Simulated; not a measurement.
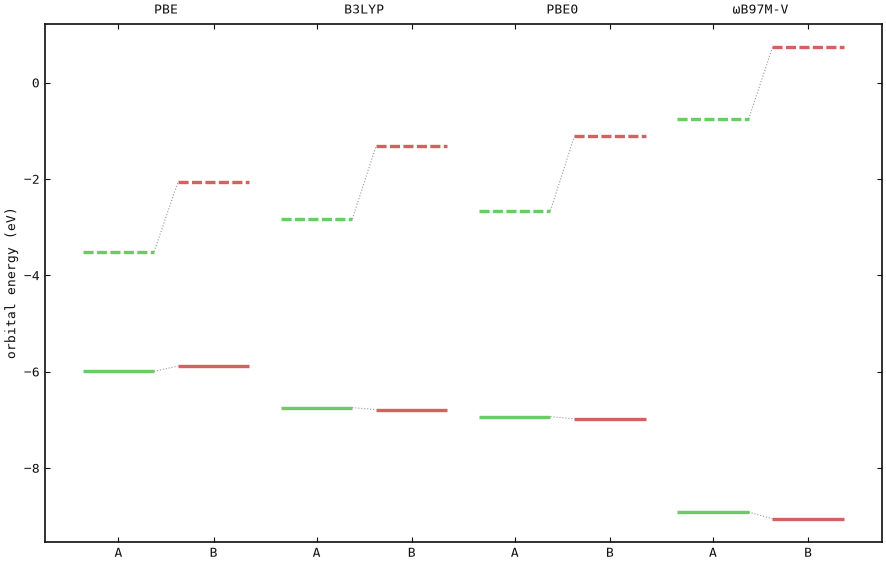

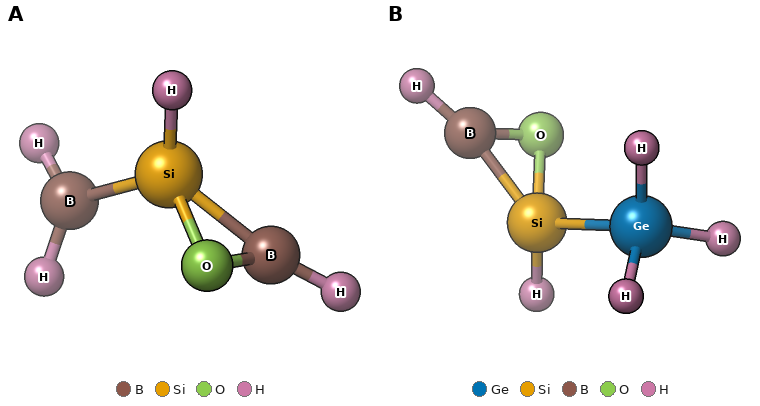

One change: A, B₂SiH₄O (SMILES B[Si@@H]1BO1), becomes B, BGeSiH₅O (SMILES [GeH3][Si@H]1BO1). BH₂ on Si is replaced by GeH₃. HOMO (solid) and LUMO (dashed) computed in def2-TZVPP at PBE0-D4/def2-TZVP geometries, both minima by their frequencies, gas phase. Empty levels above zero depend strongly on the basis.

What does the change do to HOMO and LUMO?

Answer. PBE: the HOMO rises by 0.11 eV, the LUMO rises by 1.44 eV, and the separation goes from 2.49 to 3.82 eV. B3LYP: the HOMO falls by 0.04 eV, the LUMO rises by 1.52 eV, and the separation goes from 3.92 to 5.47 eV. PBE0: the HOMO falls by 0.04 eV, the LUMO rises by 1.54 eV, and the separation goes from 4.28 to 5.86 eV. ωB97M-V: the HOMO falls by 0.14 eV, the LUMO rises by 1.48 eV, and the separation goes from 8.16 to 9.78 eV.

Do the functionals agree on the effect?

Answer. Not on every direction; the HOMO shift lies between −0.14 and 0.11 eV and the LUMO shift between 1.44 and 1.54 eV, while the separations themselves differ by up to 6.0 eV between functionals.
